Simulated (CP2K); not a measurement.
# A workflow on Si3H7O (SMILES [SiH3]O[SiH][SiH3]), part 3 of 4

CP2K 2026.2.

## (4) The singlet anion: a geometry optimisation at AM1 (run 3)

File job.inp:

```
&FORCE_EVAL
   METHOD Quickstep
   &DFT
      CHARGE -1
      &QS
         METHOD AM1
         EPS_DEFAULT 1.0E-10
         &SE
            &COULOMB
               CUTOFF [angstrom] 50
               RC_RANGE [angstrom] 0
            &END
            &EXCHANGE
               CUTOFF [angstrom] 50
               RC_RANGE [angstrom] 0
            &END
         &END
      &END
      &POISSON
         PERIODIC NONE
         POISSON_SOLVER ANALYTIC
      &END
      &SCF
         SCF_GUESS ATOMIC
         EPS_SCF 1.0E-06
         MAX_SCF 100
         ADDED_MOS 2
         &DIAGONALIZATION
            ALGORITHM STANDARD
         &END
         &MIXING
            METHOD DIRECT_P_MIXING
            ALPHA 0.4
         &END
      &END
      &PRINT
         &MOMENTS
            PERIODIC F
            REFERENCE COM
            MAX_MOMENT 1
         &END
         &MULLIKEN OFF
         &END
         &HIRSHFELD OFF
         &END
      &END
   &END
   &SUBSYS
      &CELL
         ABC 21.7 20.6 18.8
         PERIODIC NONE
      &END
      &COORD
         Si     8.760307    11.607030     9.464736
         O      9.294708    10.129602    10.211791
         Si    10.450914     8.928150     9.821869
         Si    12.705105     9.647774     9.280990
         H      8.042788    11.318377     8.230782
         H      7.873268    12.265545    10.413231
         H      9.895171    12.468827     9.163665
         H     10.447672     7.890143    10.841459
         H     13.226098    10.513818    10.342577
         H     13.535383     8.446623     9.154640
         H     12.668638    10.376428     8.009958
      &END
      &TOPOLOGY
         &CENTER_COORDINATES
         &END
      &END
   &END
&END

&MOTION
   &GEO_OPT
      OPTIMIZER BFGS
      MAX_ITER 100
      MAX_FORCE 4.5E-04
      RMS_FORCE 3.0E-04
   &END
   &PRINT
      &TRAJECTORY
         &EACH
            GEO_OPT 1
         &END
      &END
      &FORCES ON
         &EACH
            GEO_OPT 1
         &END
      &END
      &RESTART OFF
      &END
      &RESTART_HISTORY OFF
      &END
   &END
&END

&GLOBAL
   PROJECT job
   RUN_TYPE GEO_OPT
   PRINT_LEVEL LOW
&END
```

Launch:

```console
OMP_NUM_THREADS=1 cp2k.psmp job.inp > job.out
```

The program printed:

```text
CP2K| version string:                                       CP2K version 2026.2
 CP2K| Input file name                                                   job.inp

 GLOBAL| Basis set file name                                           BASIS_SET
 GLOBAL| Potential file name                                           POTENTIAL
 GLOBAL| Coordinate file name                                      __STD_INPUT__
 GLOBAL| Method name                                                        CP2K
 GLOBAL| Project name                                                        job
 GLOBAL| Run type                                                        GEO_OPT
 GLOBAL| FFT library                                                       FFTW3
 GLOBAL| Diagonalization library                                       ScaLAPACK
 GLOBAL| Global print level                                                  LOW
 GLOBAL| Total number of message passing processes                             1
 GLOBAL| Number of threads for this process                                    1
 GLOBAL| CPU model name                                 Intel(R) Xeon(R) 6975P-C

 GENERATE|  Preliminary Number of Bonds generated:                             0
 GENERATE|  Achieved consistency in connectivity generation.

                                   2008 - 2015

 SEMIEMPIRICAL|                             Coulomb Integral cutoff/taper values
 SEMIEMPIRICAL| Cutoff [a.u.]                                             94.486
 SEMIEMPIRICAL| Taper  [a.u.]                                             94.486
 SEMIEMPIRICAL| Range  [a.u.]                                              0.000

 SEMIEMPIRICAL|                            Exchange Integral cutoff/taper values
 SEMIEMPIRICAL| Cutoff [a.u.]                                             94.486
 SEMIEMPIRICAL| Taper  [a.u.]                                             94.486
 SEMIEMPIRICAL| Range  [a.u.]                                              0.000

 TOTAL NUMBERS AND MAXIMUM NUMBERS

  Total number of            - Atomic kinds:                                   3
                             - Atoms:                                         11
                             - Shell sets:                                    15
                             - Shells:                                        15
                             - Primitive Cartesian functions:                 90
                             - Cartesian basis functions:                     23
                             - Spherical basis functions:                     23

  Maximum angular momentum of the orbital basis functions:                     1

 SCF PARAMETERS         Density guess:                                    ATOMIC
                        --------------------------------------------------------
                        max_scf:                                             100
                        max_scf_history:                                       0
                        max_diis:                                              4
                        --------------------------------------------------------
                        eps_scf:                                        1.00E-06
                        eps_scf_history:                                0.00E+00
                        eps_diis:                                       1.00E-01
                        eps_eigval:                                     1.00E-05
                        --------------------------------------------------------
                        level_shift [a.u.]:                             0.000000
                        added MOs                                         2    0
                        --------------------------------------------------------
                        Mixing method:                           DIRECT_P_MIXING
                        --------------------------------------------------------
                        No outer SCF

 BFGS| Use rational function optimization for step estimation:                NO
 BFGS| Use model Hessian for initial guess:                                  YES
 BFGS| Restart Hessian:                                                       NO
 BFGS| Trust radius:                                                       0.472

 *******************************************************************************
 ***                     STARTING GEOMETRY OPTIMIZATION                      ***
 ***                                   BFGS                                  ***
 *******************************************************************************

 Extrapolation method: initial_guess

 Number of electrons:                                                         26
 Number of occupied orbitals:                                                 13
 Number of molecular orbitals:                                                15

 Number of orbital functions:                                                 23
 Number of independent orbital functions:                                     23

 SCF WAVEFUNCTION OPTIMIZATION

[... 39 lines left out ...]
 SE_DIPOLE| Dipole type                                             non-periodic
[... 72 lines left out ...]
 OPT| Total energy [hartree]                                      -24.5800684707
[... 75 lines left out ...]
 SE_DIPOLE| Dipole type                                             non-periodic
[... 51 lines left out ...]
  Step     Update method      Time    Convergence         Total energy    Change
[... 61 lines left out ...]
 OPT| Convergence limit for maximum gradient                        0.0004500000
[... 79 lines left out ...]
 OPT| Convergence limit for maximum step size                       0.0030000000
[... 63 lines left out ...]
 SE_DIPOLE| Moment [a.u.]           0.08307352      -1.18603974       0.05757662
[... 71 lines left out ...]
  *** SCF run converged in    18 steps ***
[... 40 lines left out ...]
 OPT| Maximum gradient is converged                                           NO
[... 78 lines left out ...]
 OPT| Maximum step size is converged                                          NO
[... 67 lines left out ...]
 SE_DIPOLE| Moment [Debye]          0.05018662      -2.68383184       0.49147128
[... 78 lines left out ...]
  Total energy [eV]:                                         -669.07766057556353
[... 36 lines left out ...]
 OPT| Convergence limit for RMS gradient                            0.0003000000
[... 79 lines left out ...]
 OPT| Convergence limit for RMS step size                           0.0015000000
[... 62 lines left out ...]
 SE_DIPOLE| Derivative [a.u.]       0.00000000       0.00000000       0.00000000
[... 79 lines left out ...]
  Heat of formation [kcal/mol]:                               -86.67977205715955
[... 34 lines left out ...]
 OPT| RMS gradient is converged                                               NO
[... 76 lines left out ...]
 OPT| RMS step size is converged                                              NO
[... 70 lines left out ...]
 OPT| Total energy [hartree]                                      -24.5929293491
[... 85 lines left out ...]
  Step     Update method      Time    Convergence         Total energy    Change
[... 52 lines left out ...]
 OPT| Convergence limit for maximum gradient                        0.0004500000
[... 71 lines left out ...]
 OPT| Convergence limit for maximum step size                       0.0030000000
[... 58 lines left out ...]
 SE_DIPOLE| Moment [a.u.]           0.05853933      -0.85333444       0.67067588
[... 62 lines left out ...]
  *** SCF run converged in     9 steps ***
[... 40 lines left out ...]
 OPT| Maximum gradient is converged                                           NO
[... 67 lines left out ...]
 OPT| Maximum step size is converged                                          NO
[... 59 lines left out ...]
 SE_DIPOLE| Moment [Debye]          0.12051226      -2.23707703       1.67650261
[... 71 lines left out ...]
  Total energy [eV]:                                         -669.25821860213352
[... 36 lines left out ...]
 OPT| Convergence limit for RMS gradient                            0.0003000000
[... 72 lines left out ...]
 OPT| Convergence limit for RMS step size                           0.0015000000
[... 56 lines left out ...]
 SE_DIPOLE| Derivative [a.u.]       0.00000000       0.00000000       0.00000000
[... 73 lines left out ...]
  Heat of formation [kcal/mol]:                               -89.46833534435187
[... 34 lines left out ...]
 OPT| RMS gradient is converged                                              YES
[... 70 lines left out ...]
 OPT| RMS step size is converged                                              NO
[... 63 lines left out ...]
 OPT| Total energy [hartree]                                      -24.5947950711
[... 69 lines left out ...]
 SE_DIPOLE| Dipole type                                             non-periodic
[... 51 lines left out ...]
  Step     Update method      Time    Convergence         Total energy    Change
[... 52 lines left out ...]
 OPT| Convergence limit for maximum gradient                        0.0004500000
[... 68 lines left out ...]
 OPT| Convergence limit for maximum step size                       0.0030000000
[... 57 lines left out ...]
 SE_DIPOLE| Moment [a.u.]           0.04201359      -0.88535407       0.65071310
[... 62 lines left out ...]
  *** SCF run converged in     9 steps ***
[... 6 lines left out ...]
  Total energy [eV]:                                         -669.25843113323447

  Atomic reference energy [eV]:                               665.37865679860056
  Heat of formation [kcal/mol]:                               -89.46972870946912

 SE_DIPOLE| Dipole type                                             non-periodic
 SE_DIPOLE| Moment [a.u.]           0.04196035      -0.88527179       0.65084959
 SE_DIPOLE| Moment [Debye]          0.10665256      -2.25013624       1.65429449
 SE_DIPOLE| Derivative [a.u.]       0.00000000       0.00000000       0.00000000

 ENERGY| Total FORCE_EVAL ( QS ) energy [hartree]            -24.594795864157888

 OPT| **************************************************************************
 OPT| Step number                                                             64
 OPT| Optimization method                                                   BFGS
 OPT| Total energy [hartree]                                      -24.5947958642
 OPT| Effective energy change [hartree]                            -0.0000000217
 OPT| Predicted energy change [hartree]                            -0.0000000188
 OPT| Scaling factor                                                0.8974061337
 OPT| Step size                                                     0.0004851518
 OPT| Trust radius                                                  0.4724315332
 OPT| Decrease in energy                                                     YES
 OPT| Used time [s]                                                        0.013
 OPT|
 OPT| Maximum step size                                             0.0004851518
 OPT| Convergence limit for maximum step size                       0.0030000000
 OPT| Maximum step size is converged                                         YES
 OPT|
 OPT| RMS step size                                                 0.0001703152
 OPT| Convergence limit for RMS step size                           0.0015000000
 OPT| RMS step size is converged                                             YES
 OPT|
 OPT| Maximum gradient                                              0.0000172539
 OPT| Convergence limit for maximum gradient                        0.0004500000
 OPT| Maximum gradient is converged                                          YES
 OPT|
 OPT| RMS gradient                                                  0.0000069582
 OPT| Convergence limit for RMS gradient                            0.0003000000
 OPT| RMS gradient is converged                                              YES
 OPT| **************************************************************************
 OPT| Estimated peak process memory after this step [MiB]                    188

 *******************************************************************************
 ***                    GEOMETRY OPTIMIZATION COMPLETED                      ***
 *******************************************************************************

 write_final_structure: Optimization converged, writing XYZ file gladly:
  job-FINAL-1_64.xyz

 write_final_structure: Optimization converged, writing CIF file gladly:
  job-FINAL-1_64.cif

 write_final_structure: Done!

                    Reevaluating energy at the minimum

 Extrapolation method: ASPC

 Number of electrons:                                                         26
 Number of occupied orbitals:                                                 13
 Number of molecular orbitals:                                                15

 Number of orbital functions:                                                 23
 Number of independent orbital functions:                                     23

 SCF WAVEFUNCTION OPTIMIZATION

  Step     Update method      Time    Convergence         Total energy    Change
  ------------------------------------------------------------------------------
     1 P_Mix/Diag. 0.40E+00    0.0     0.00049769       -24.5947947530 -2.46E+01
     2 P_Mix/Diag. 0.40E+00    0.0     0.00038907       -24.5947950531 -3.00E-07
     3 DIIS/Diag.  0.39E-04    0.0     0.00054365       -24.5947952900 -2.37E-07
     4 DIIS/Diag.  0.82E-05    0.0     0.00002412       -24.5947958614 -5.71E-07
     5 DIIS/Diag.  0.13E-04    0.0     0.00001504       -24.5947958573  4.04E-09
     6 DIIS/Diag.  0.98E-05    0.0     0.00004978       -24.5947958601 -2.76E-09
     7 DIIS/Diag.  0.40E-06    0.0     0.00000224       -24.5947958642 -4.05E-09
     8 DIIS/Diag.  0.26E-06    0.0     0.00000151       -24.5947958642 -4.60E-12
     9 DIIS/Diag.  0.16E-06    0.0     0.00000061       -24.5947958642 -1.29E-12

  *** SCF run converged in     9 steps ***

  Core-core repulsion energy [eV]:                           1298.15437821224214
  Core Hamiltonian energy [eV]:                             -1042.68517754285222
  Two-electron integral energy [eV]:                        -1849.45526360524877
  Electronic energy [eV]:                                   -1967.41280934547649

  Total energy [eV]:                                         -669.25843113323447

  Atomic reference energy [eV]:                               665.37865679860056
  Heat of formation [kcal/mol]:                               -89.46972870946912

 SE_DIPOLE| Dipole type                                             non-periodic
 SE_DIPOLE| Moment [a.u.]           0.04195885      -0.88527152       0.65084934
 SE_DIPOLE| Moment [Debye]          0.10664874      -2.25013556       1.65429387
 SE_DIPOLE| Derivative [a.u.]       0.00000000       0.00000000       0.00000000

 ENERGY| Total FORCE_EVAL ( QS ) energy [hartree]            -24.594795864157554

 MEMORY| Estimated peak process memory [MiB]                                 189

 -------------------------------------------------------------------------------
 -                                                                             -
 -                                T I M I N G                                  -
 -                                                                             -
 -------------------------------------------------------------------------------
 SUBROUTINE                       CALLS  ASD         SELF TIME        TOTAL TIME
                                MAXIMUM       AVERAGE  MAXIMUM  AVERAGE  MAXIMUM
 CP2K                                 1  1.0    0.003    0.003    1.174    1.174
 cp_geo_opt                           1  2.0    0.000    0.000    1.168    1.168
 geoopt_bfgs                          1  3.0    0.008    0.008    1.167    1.167
 cp_eval_at                          66  4.0    0.006    0.006    1.117    1.117
 qs_forces                           65  5.0    0.003    0.003    1.100    1.100
 qs_energies                         66  6.0    0.002    0.002    1.033    1.033
 scf_env_do_scf                      66  7.0    0.001    0.001    0.943    0.943
 scf_env_do_scf_inner_loop          862  8.0    0.026    0.026    0.942    0.942
 qs_scf_new_mos                     862  9.0    0.005    0.005    0.679    0.679
 calculate_dm_sparse                927 10.0    0.003    0.003    0.430    0.430
 cp_dbcsr_plus_fm_fm_t              927 11.0    0.005    0.005    0.426    0.426
 dbcsr_multiply_generic             927 12.0    0.018    0.018    0.327    0.327
 rebuild_ks_matrix                  927  9.8    0.001    0.001    0.217    0.217
 build_se_fock_matrix               927 10.8    0.005    0.005    0.216    0.216
 qs_ks_update_qs_env                862  9.0    0.002    0.002    0.191    0.191
 -------------------------------------------------------------------------------

 -------------------------------------------------------------------------------
```

It took 2.1 s on 1 thread of Intel Xeon 6975P-C (Granite Rapids), shared host; peak memory 0.18 GiB.

Step by step:

```csv
step,energy from the first frame kept (eV),largest force (eV/Å)
1,0.0000,1.1344
4,-0.0806,0.6322
7,-0.1642,0.4318
10,-0.2680,0.4644
13,-0.3358,0.2643
16,-0.3773,0.1815
19,-0.3914,0.0822
22,-0.3951,0.0692
25,-0.3962,0.0305
28,-0.3969,0.0289
31,-0.3973,0.0242
34,-0.3979,0.0349
37,-0.3986,0.0320
40,-0.3992,0.0197
43,-0.3993,0.0149
46,-0.3994,0.0085
49,-0.3996,0.0335
52,-0.4003,0.0201
55,-0.4006,0.0085
58,-0.4007,0.0118
61,-0.4007,0.0055
64,-0.4008,0.0010
65,-0.4008,0.0010
```

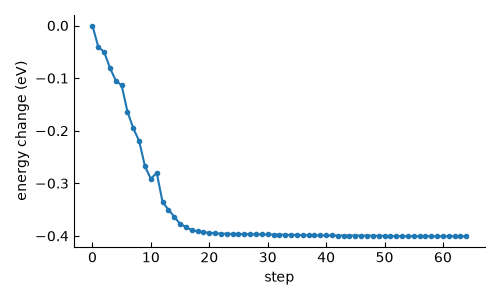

Energy along the run.

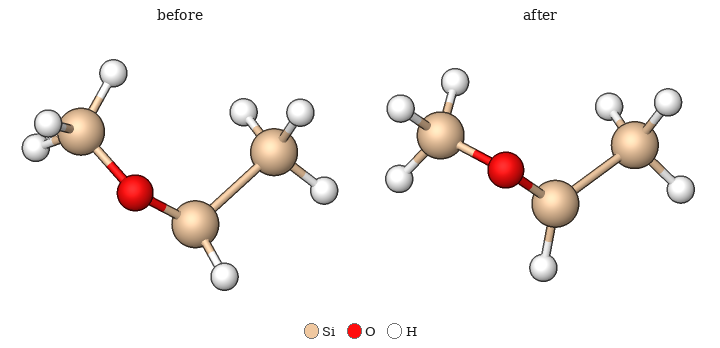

Before and after, at one scale.

After the run. Bond lengths: Si1–O2 1.750 Å, O2–Si3 1.756 Å, Si3–Si4 2.381 Å, Si1–H5 1.464 Å, Si1–H6 1.469 Å, Si1–H7 1.464 Å, Si3–H8 1.459 Å, Si4–H9 1.466 Å, Si4–H10 1.467 Å, Si4–H11 1.468 Å. Some angles: Si1–O2–Si3 108.8°, O2–Si3–Si4 123.0°, O2–Si1–H5 115.8°, O2–Si1–H6 106.6°, O2–Si1–H7 115.6°, O2–Si3–H8 120.2°, Si4–Si3–H8 116.3°, Si3–Si4–H9 110.8°, Si3–Si4–H10 108.8°, Si3–Si4–H11 112.8°.

(Part 3 of 4 ends here.)
